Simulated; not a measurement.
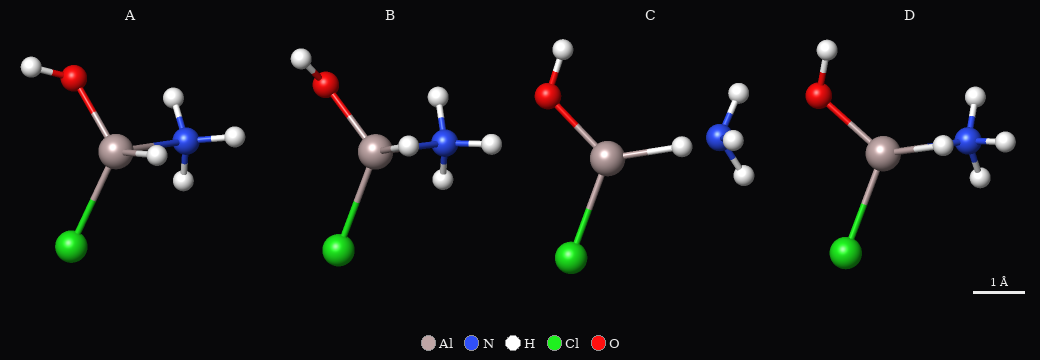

4 geometries from one relaxation of AlNH$_{5}$OCl, in shuffled order. Style: ball-and-stick. Shown from a free direction.

The run was meant to prepare an end point of a later path (reaction) calculation, from a guessed geometry; whether the relaxed structure still is that end point isn't judged here.

These are results of RKS BLYP-D4/6-31G*, not measurements. Set-up: no spin polarisation; force threshold 0.03 eV/Å; at most 50 steps.

Question: Put them in the order of the run, from the start to the converged end.

Answer: C, D, B, A. They are steps 0, 3, 7, 16, at +1.231 eV, +0.462 eV, +0.081 eV relative to the last. After 14 accepted moves (16 points after the start) the energy has fallen by 1.231 eV. The largest force component goes from 0.72 to 0.022 eV/Å. The line search rejected the trial steps at points 11, 14 of the run, counted from 0. The forces were under the threshold at step 13 (counted from 0), but the run went on from there. The O atom moves most after the best rigid fit: 1.12 Å. Largest moves by element: O 1.12 Å, H 0.95 Å, Cl 0.70 Å, Al 0.61 Å, N 0.52 Å. Among the contacts that change: Al–N 3.103 → 2.053 Å, Al–Cl 2.128 → 2.183 Å, Al–O 1.726 → 1.751 Å, Al–H 1.571 → 1.595 Å. New bonds form, among them: Al–N (3.10 → 2.05 Å). Bond angles that change, for instance: Cl–Al–H 120.1° → 114.2°, O–Al–H 124.1° → 121.2°. Among other motions, groups turn about Al–O by about 100°. The run took 53 s on 1 thread of Arm Neoverse V1 (shared host), peak memory 0.14 GiB.
